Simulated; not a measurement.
BrH5N2Si

The calculation's input:

```
crystal:
  periodic: [false, false, false]
  atoms:
    - {symbol: Br, position_ang: [1.230805, -1.611447, -0.611890]}
    - {symbol: N, position_ang: [-1.845456, -0.012773, -1.188901]}
    - {symbol: N, position_ang: [0.404098, 1.317785, -1.640367]}
    - {symbol: Si, position_ang: [-0.417029, 0.008254, -0.441293]}
    - {symbol: H, position_ang: [-2.628349, -0.608845, -0.951592]}
    - {symbol: H, position_ang: [-0.063847, 0.629305, 0.866296]}
    - {symbol: H, position_ang: [-0.360708, 1.434359, -2.316424]}
    - {symbol: H, position_ang: [0.620369, 2.217922, -1.207246]}
    - {symbol: H, position_ang: [1.237773, 0.965500, -2.115420]}
basis:
  gaussian:
    orbitals: def2-TZVPD
total_charge: 0
hamiltonian:
  xc: {name: PBE0}
output:
  forces: true
  orbitals: {seedname: orbitals}
```

Command:

```sh
dft run input.yaml --threads 1 --pin off --max-ram 2610MiB --events-out events.jsonl --progress --plain --runs-dir runs
```

Geometry: B3LYP/6-31G*.

Theory: isolated molecule in a Gaussian basis; Kohn-Sham density functional theory, functional PBE0.

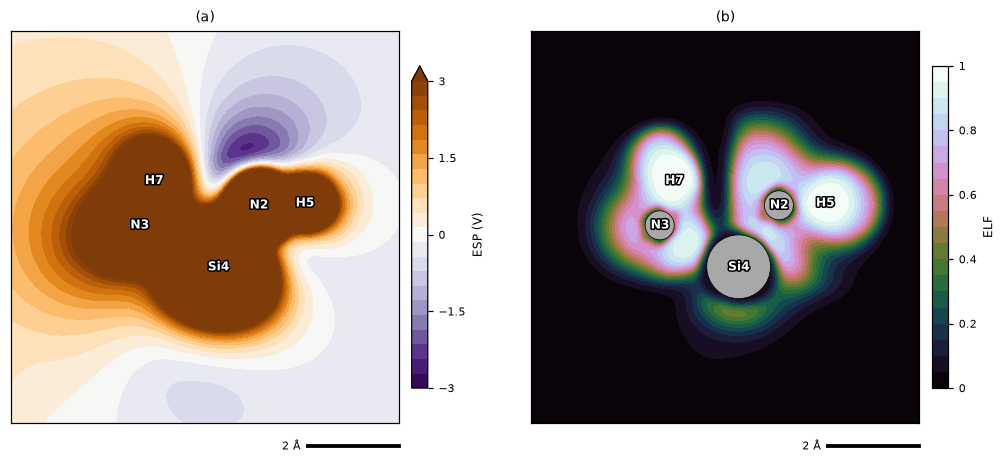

Figure 1. (a) electrostatic potential; (b) electron localisation function on the plane of atoms N2, Si4 and N3. Grey discs cover the atomic cores in the ELF map.

Question: What do the fields say about this system?

Answer:
- The section cuts through N, Si and H sites.
- Si–N (1.61 Å): the ELF peaks at about 0.85 between the atoms (a short, strongly polar bond).
- N–H (1.01 Å): the ELF climbs to about 1 towards the hydrogen, as it does in any bond to H: a covalent bond by its length.
- The ELF also peaks beside N2, away from the bonds: lone-pair regions.
- In this plane, outside the dense part of the molecule, the potential is most negative (−2.5 V) near N2.

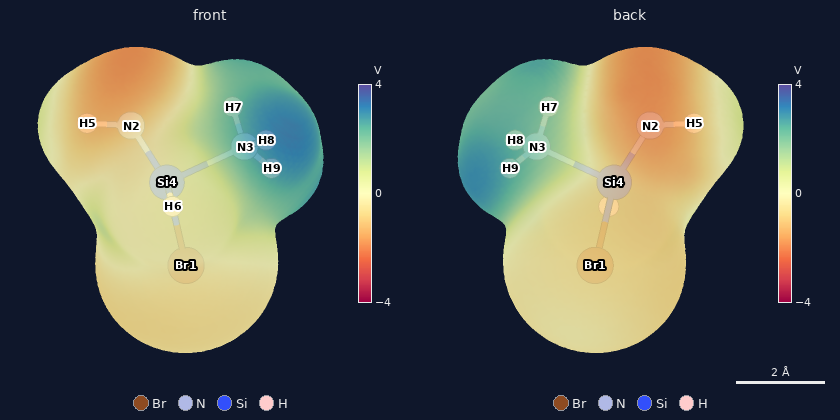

Figure 2. The molecular electrostatic potential painted on the density surface at 0.002 e/bohr³, seen from the front and from behind; the colour scale runs from red (negative) to blue (positive).

Question: Which sites attract a positive test charge, and which a negative one?

Answer: A positive charge is drawn to the negative regions and a negative charge to the positive ones. The most negative region (about −1.9 V) lies over N2, the most positive (about +3.3 V) over H8. N2 is a likely acceptor of a hydrogen bond.

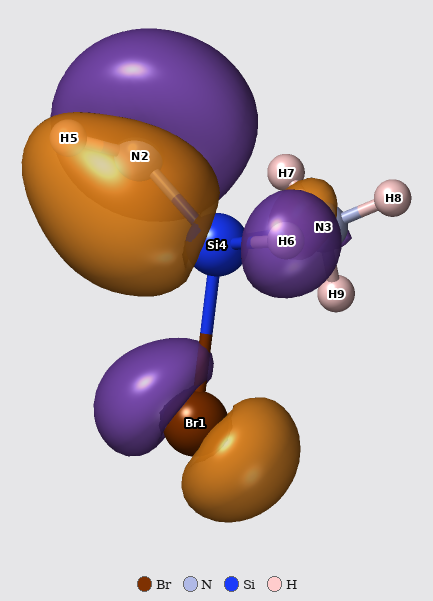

Figure 3. The HOMO−1 at ±0.08 Å⁻³ᐟ² (orange and purple are the two phases), seen at a tilt.

Question: What is the character of this orbital?

Answer: Its weight (Hirshfeld) is mainly on N2 (about 65 %), Si4 (about 15 %) and Br1 (about 10 %). Its energy is −6.95 eV.

Time and hardware: the run behind this (9 atoms in its input) took 17 s (wall time) on one thread of Arm Neoverse V1. The host was shared, and the program was a development build.
